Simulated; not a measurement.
System: CrCl4.

Input

```
crystal:
  lattice:
    - [5.910881437, 0.0, 0.0]
    - [0.0, 5.910881437, 0.0]
    - [0.0, 0.0, 5.910881437]
  atoms:
    - { symbol: Cr, position: [0.0, 0.0, 0.0], spin: 1.8 }
    - { symbol: Cl, position: [0.2041803248, 0.2041803248, 0.2041803248] }
    - { symbol: Cl, position: [0.7958196752, 0.7958196752, 0.2041803248] }
    - { symbol: Cl, position: [0.2041803248, 0.7958196752, 0.7958196752] }
    - { symbol: Cl, position: [0.7958196752, 0.2041803248, 0.7958196752] }
basis:
  ecutwfc: 420
kpoints:
  mp_grid: { grid: [6, 6, 6] }
hamiltonian:
  xc: pbe
scf:
  occupations: { method: gaussian, width: 0.02 }
output:
  forces: true
  stress: true
  eigenvalues: true
  populations: true
  write_density: true
  write_potential: true
  elf: true
  volumetric_format: npy
magnetization:
  spin_polarized: true
relax:
  adjacent_minimum: "off"
  f_tol: 0.01
  max_steps: 30
```

Run with:

```sh
dft run input.yaml --threads 1 --pin off --max-ram 2560MiB --backend cpu --events-out ev --progress --plain --runs-dir out
```

Below, planes, directions and counts refer to the conventional cell (a = 5.91 Å, b = 5.91 Å, c = 5.91 Å, α = 90.00°, β = 90.00°, γ = 90.00°).

The fields are those of the run's last geometry, not of the input's.

Space group P-43m; a generated structure, not necessarily the stable one; changed on purpose from its base cell (volume × 0.94, shape and atoms relaxed); spin-polarised.

These are results of DFT PBE, scalar-relativistic, plane waves, PAW, not measurements.

Question: What can the converged valence pseudo-density, electron localisation function and spin density tell about the bonding?

Answer: Cr–Cl (2.11 Å): ρ is about 0.82 e/Å³ halfway; the ELF peaks at about 0.80 in the valence shell of Cl, 0.7 Å from its nucleus, and is about 0.50 at the midpoint.
The spin density sits on Cr: +1.6 μB in one cell of 5 atoms: parallel moments, as they must be, since the calculation's own cell holds one magnetic site. The cell of the calculation (5 atoms) carries 2.0 μB of net spin moment.

Question: Metal or insulator at this level of theory?

Answer: It is gapped, with a Kohn–Sham gap of 1.1 eV on the k-point mesh, an upper bound to the gap of this method.

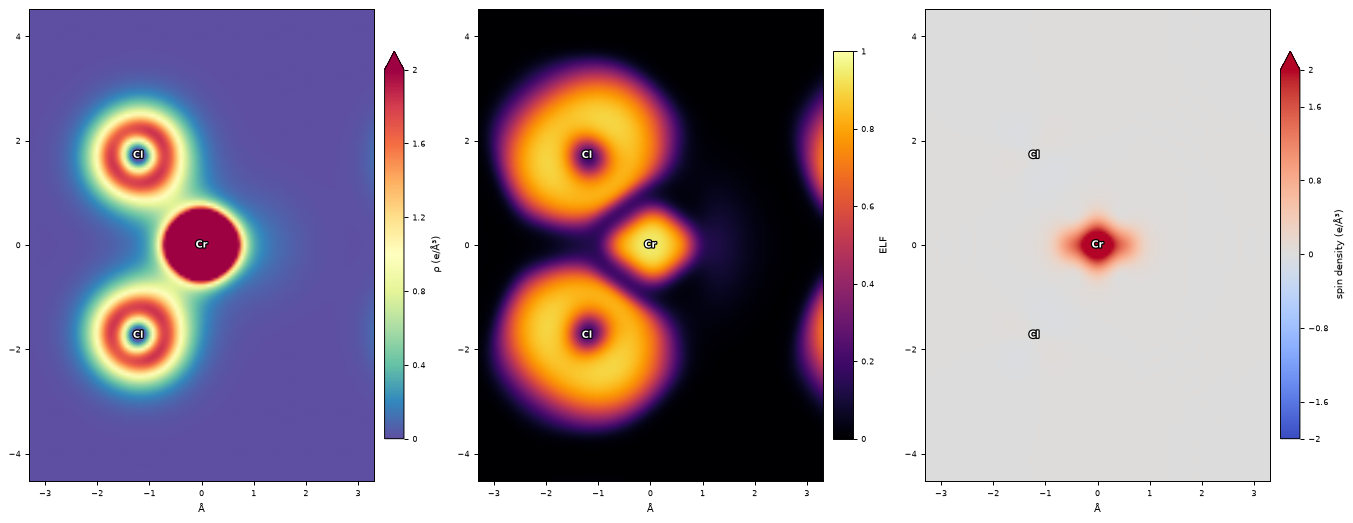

Computed valence pseudo-density, electron localisation function and spin density on the (011) plane of the conventional cell, in this order. 

The density is the valence pseudo-density of a PAW calculation; it isn't the true density close to the nuclei.

Time and hardware: the PBE relaxation behind this (5 atoms in its input) needed 73 s of wall time on one thread of Arm Neoverse V2, with a peak memory of 0.49 GiB. The host was shared, so the time is rough. The program was a development build.
